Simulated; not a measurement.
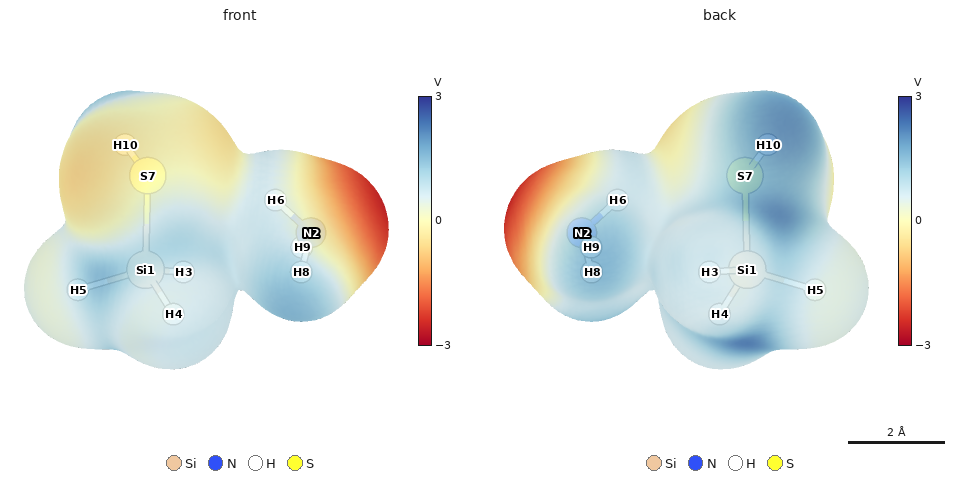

*H₄SSi···NH₃. The electrostatic potential painted on the density surface at 0.004 e/bohr³, seen from the front and from behind; the colour scale runs from red (negative) to blue (positive).*

Theory: RKS PBE-D4/def2-SVP.

```
atom    x (Å)    y (Å)    z (Å)
  Si  -0.7516   1.1347  -0.0449
   N   0.5200  -2.1676   0.2501
   H  -1.0066   0.2463  -1.2294
   H  -1.3185   0.5358   1.2064
   H  -1.4121   2.4617  -0.3023
   H   1.1307  -1.3370   0.2601
   S   1.3652   1.3847   0.3567
   H  -0.1533  -2.0135   1.0131
   H  -0.0302  -2.0869  -0.6152
   H   1.6563   1.8419  -0.8948
```

Which sites attract a positive test charge, and which a negative one?

A positive charge is drawn to the negative regions and a negative charge to the positive ones. The most negative region (about −2.5 V) lies over N2, the most positive (about +2.2 V) over Si1 and H10. N2 is a likely acceptor of a hydrogen bond.

The PBE-D4/def2-SVP relaxation behind this (10 atoms in its input) took 12 s on 2 threads of Arm Neoverse V1, with a peak memory of 0.12 GiB. The host was shared with other jobs. The program was a development build.
